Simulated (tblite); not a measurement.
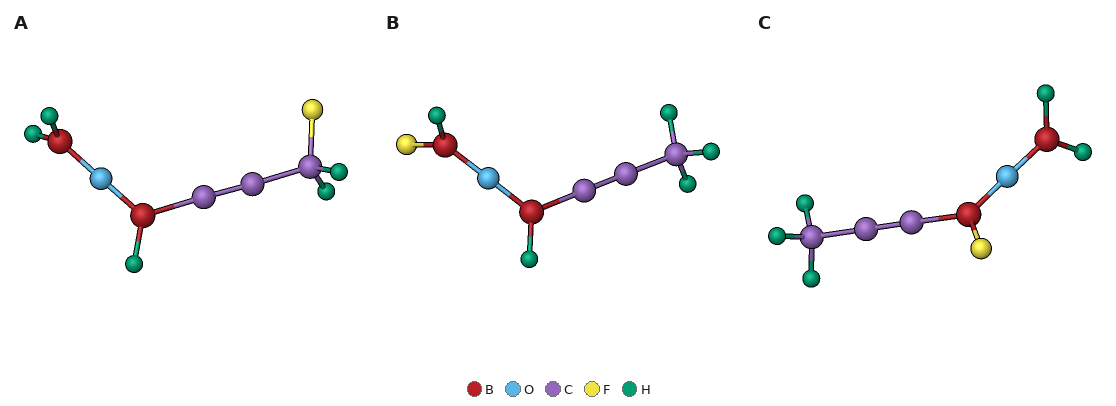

Figure made from data computed with tblite.

```xyz
12
charge 0, multiplicity 1
B     3.0349    0.6095    0.5280
O     2.0561   -0.2335    0.4487
B     1.0637   -1.0697    0.3646
C    -0.3623   -0.5689    0.1323
C    -1.4994   -0.2120   -0.0521
C    -2.8504    0.2609   -0.2726
F    -2.9077    1.6383   -0.3036
H     3.3389    1.0506    1.5794
H     3.6185    0.9155   -0.4512
H     1.2539   -2.2314    0.4663
H    -3.5141   -0.0667    0.5378
H    -3.2310   -0.0933   -1.2390
```

**Which picture belongs to the input above?**

A. The file holds C3H5B2FO, `BOBC#CCF`.

Cost: 3 timed runs behind this (inputs of 12 atoms) took 0.41 to 0.42 s of wall time each, on one thread of Arm Neoverse N1. The hosts were shared with other jobs, which can slow a run.
